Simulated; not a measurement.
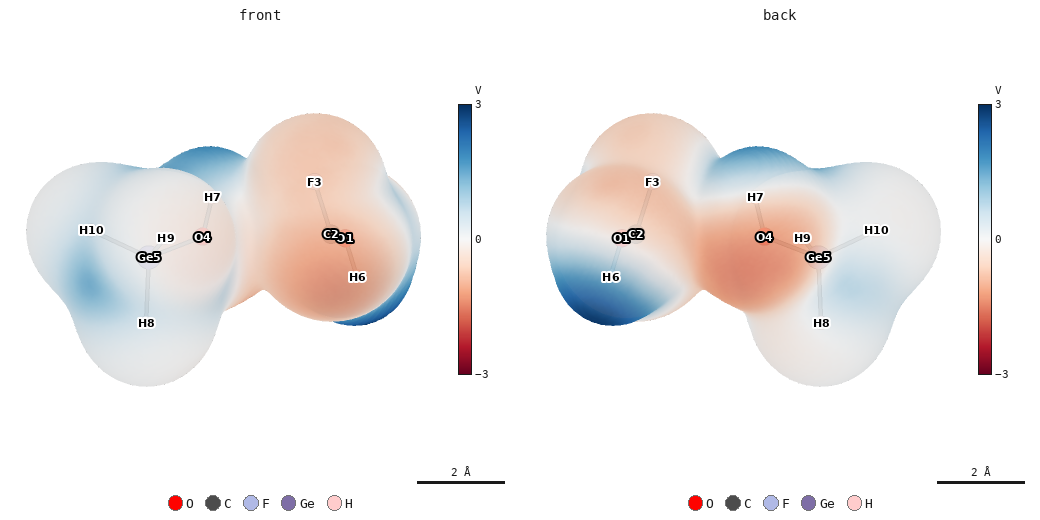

CH5FGeO2. The electrostatic potential painted on the density surface at 0.001 e/bohr³, seen from the front and from behind; red is negative and blue positive.

At this geometry the atoms fall into two loosely joined parts.

These are results of UHF/def2-SVP, not measurements.

```xyz
10

O     0.3978   -1.7446    2.1496
C     1.1968   -0.8775    1.6554
F     1.7752   -1.4674    0.6572
O    -0.8061   -0.4747   -0.6885
Ge   -0.7764    1.0211   -1.6363
H    -0.0712   -1.3540    2.8747
H    -0.2566   -1.1824   -0.9889
H    -1.6552    2.0034   -0.8653
H     0.6628    1.5358   -1.7586
H    -1.3496    0.7560   -3.0358
```

Where is the surface potential most negative and most positive?

Answer. The most negative region (about −1.5 V, or −35 kcal/mol for a unit charge) lies over O4, the most positive (about +2.8 V, or +65 kcal/mol for a unit charge) over H6. O4 is a likely acceptor of a hydrogen bond.

Cost: the run behind this (10 atoms in its input) took 90 s of wall time on 2 threads of Intel Xeon Platinum 8488C (Sapphire Rapids), with a peak memory of 0.38 GiB. The host was shared, and the program was a development build.
